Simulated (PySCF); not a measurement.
## C₂H₈GeO: NMR shielding calculation

The run: NMR shielding calculation of C₂H₈GeO. Method and program: GIAO PBE0/6-31G* NMR shielding, non-relativistic, gas phase (PySCF 2.14.0).

The geometry comes from this level: GFN2-xTB. It belongs to a series of runs on one base structure; here: PBE0/6-31G*; guess vsap; aux def2-universal-jkfit. Figures and captions count atoms from 1; the log counts them from 0 in places.

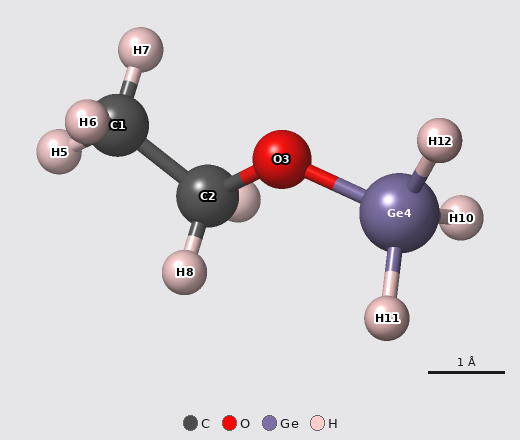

The input geometry (ball-and-stick view, seen at a tilt; atoms are numbered from 1 in the order of the input). Sticks mark near contacts. Bond lengths as drawn: C–C 1.52 Å, C–H 1.09 to 1.10 Å, C–O 1.41 Å, Ge–H 1.49 to 1.51 Å and Ge–O 1.74 Å.

### The input
```
{"job": {"kind": "nmr", "xc": "PBE0", "basis": "6-31G*", "pop": false, "scf": {"guess": "vsap", "aux": "def2-universal-jkfit"}}, "charge": 0, "multiplicity": 1}
C     -1.718289     0.712719     0.586580
C     -0.691853     0.030490    -0.303876
O      0.555461     0.034214     0.362945
Ge     2.053366    -0.625393    -0.230418
H     -2.688814     0.723736     0.097617
H     -1.797841     0.180872     1.531075
H     -1.407174     1.733753     0.791315
H     -1.005386    -0.999718    -0.516045
H     -0.612055     0.562947    -1.260345
H      2.453064     0.057398    -1.510825
H      1.909186    -2.102038    -0.484707
H      2.951533    -0.309665     0.910656
```

The first line tells a small driver script what to run in PySCF; the rest is the geometry in Å.

Launched with:
```bash
OMP_NUM_THREADS=1 python <driver script> task.json out
```

### The program's output
```
final grid: 89640 points
cycle   1  E = -2225.2684198626  dE =  6.033e+00  |g| = 4.422e+00  |ddm| = 1.150e+01
cycle   2  E = -2212.8821230791  dE =  1.239e+01  |g| = 7.136e+00  |ddm| = 1.308e+01
cycle   3  E = -2231.5295044132  dE = -1.865e+01  |g| = 2.088e+00  |ddm| = 6.619e+00
cycle   4  E = -2232.2482892580  dE = -7.188e-01  |g| = 1.121e+00  |ddm| = 2.489e+00
cycle   5  E = -2232.4791465478  dE = -2.309e-01  |g| = 3.617e-01  |ddm| = 9.970e-01
cycle   6  E = -2232.5032586546  dE = -2.411e-02  |g| = 1.168e-01  |ddm| = 2.990e-01
cycle   7  E = -2232.5060129859  dE = -2.754e-03  |g| = 5.373e-02  |ddm| = 1.396e-01
cycle   8  E = -2232.5064193625  dE = -4.064e-04  |g| = 8.496e-03  |ddm| = 3.006e-02
cycle   9  E = -2232.5064322160  dE = -1.285e-05  |g| = 1.350e-03  |ddm| = 8.497e-03
cycle  10  E = -2232.5064325562  dE = -3.402e-07  |g| = 2.262e-04  |ddm| = 1.151e-03
cycle  11  E = -2232.5064325662  dE = -9.978e-09  |g| = 6.745e-05  |ddm| = 1.989e-04
cycle  12  E = -2232.5064325672  dE = -1.052e-09  |g| = 1.599e-05  |ddm| = 6.563e-05
cycle  13  E = -2232.5064325673  dE = -7.594e-11  |g| = 3.508e-06  |ddm| = 1.836e-05
converged SCF energy = -2232.5064325673

GIAO shielding tensors (ppm)
atom      isotropic    diamagn.    paramagn.     s11        s22        s33       span
  0 C      176.303     248.499     -72.196    159.326    175.196    194.387     35.060
  1 C      133.199     241.378    -108.179    104.305    116.864    178.428     74.123
  2 O      325.136     387.033     -61.897    301.282    324.412    349.715     48.434
  3 Ge    1574.644    2758.767   -1184.123   1467.398   1473.644   1782.890    315.492
  4 H       31.585      29.495       2.090     27.811     29.015     37.929     10.119
  5 H       31.069      29.817       1.252     27.533     29.628     36.046      8.514
  6 H       31.069      29.817       1.253     27.532     29.628     36.048      8.516
  7 H       28.560      30.050      -1.490     23.192     29.019     33.468     10.276
  8 H       28.559      30.048      -1.489     23.192     29.017     33.469     10.277
  9 H       27.244      29.140      -1.896     20.440     22.793     38.498     18.058
 10 H       27.242      29.138      -1.896     20.442     22.792     38.492     18.051
 11 H       27.424      29.435      -2.011     20.133     23.149     38.989     18.857
```

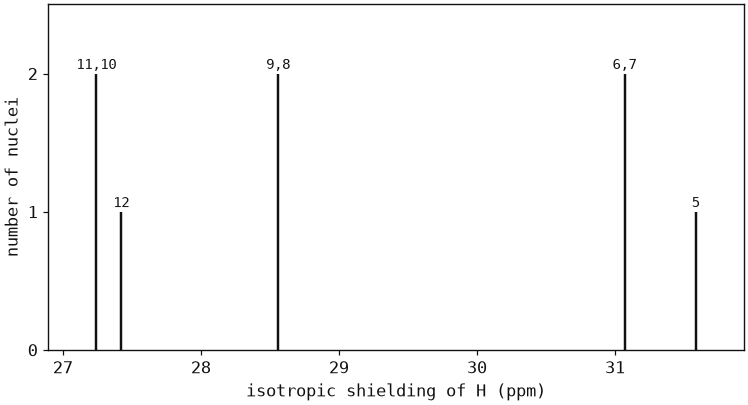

Isotropic shieldings of the hydrogen nuclei in this fixed geometry, labelled by atom number; shielding grows to the right, so chemical shift grows to the left. The least shielded is H11 (27.2 ppm), the most shielded H5 (31.6 ppm).

### Summary

| quantity | value |
| --- | --- |
| outcome | converged |
| total energy | −2232.506433 hartree |
| HOMO | −7.42 eV |
| LUMO | 0.63 eV |
| dipole moment | 1.05 D |
| isotropic shielding, C | 133.2 to 176.3 ppm |
| isotropic shielding, O | 325.1 ppm |
| isotropic shielding, Ge | 1574.6 ppm |
| isotropic shielding, H | 27.2 to 31.6 ppm |
| hardware | 1 CPU thread, shared host |
| wall time | 8.8 s |
| peak memory | 0.48 GiB |

### Remarks

Settings chosen away from the usual ones: PBE0/6-31G*; guess vsap; aux def2-universal-jkfit. Spin–orbit coupling is left out, which matters for the heavy atoms.
